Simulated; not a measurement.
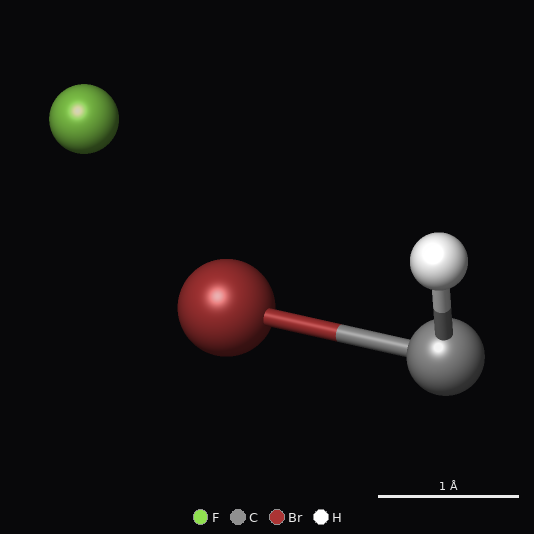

Rendered structure (ball-and-stick style). Every bond is drawn as one stick, whatever its order.

State: charge −1, singlet. The computed structure is the end point of a PBE0-D4/def2-TZVPD optimisation. No frequency run is at hand to confirm it as a minimum.

### What is the molecular formula?

CHBrF⁻, 4 atoms: 1 carbon, 1 hydrogen, 1 bromine and 1 fluorine. Judged by distances it falls into 2 fragments: F, CHBr.

### Count the bonded pairs by element.

1 C–Br, 1 C–H. Sticks follow a distance rule.

### Which point group does it belong to?

C1.

The PBE0-D4/def2-TZVPD run behind this (4 atoms in its input) took 29 s of wall time on 2 threads of Arm Neoverse V2. The host was shared, so the time is rough. The program was a development build.
